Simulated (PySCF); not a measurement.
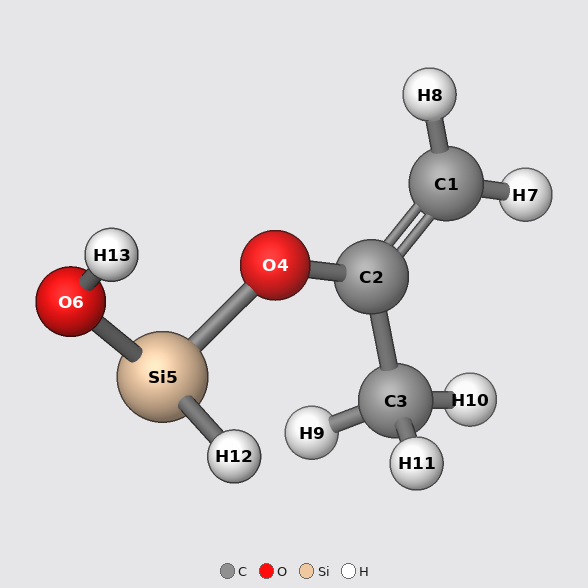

The species has charge −1 and is a spin singlet. The computed structure is the end point of a GFN2-xTB optimisation. No frequency run is at hand to confirm it as a minimum. Method: B3LYP/pcJ-1 indirect spin-spin coupling, non-relativistic, gas phase (PySCF 2.14.0). Isotopes: 13C, 1H, 17O, 29Si.

Give the spin–spin coupling constants of these pairs, with the number of bonds between them: O4/Si5, Si5/O6, Si5/H12, C2/Si5, Si5/H13, C3/Si5.

| pair | bonds apart | J (Hz) |
| --- | --- | --- |
| O4, Si5 | 1 | −60.8 |
| Si5, O6 | 1 | −71.9 |
| Si5, H12 | 1 | −64.5 |
| C2, Si5 | 2 | −3.3 |
| Si5, H13 | 2 | 3.5 |
| C3, Si5 | 3 | −33.9 |

The geometry is semi-empirical. Around Si such bond lengths and angles can be off by a tenth of an ångström or more and by several degrees, and values that hang on the shape move with them.

Cost: the B3LYP/pcJ-1 indirect spin-spin coupling run behind this (13 atoms in its input) took 71 s on one thread of Arm Neoverse N1, with a peak memory of 0.9 GiB. The host was shared with other jobs.
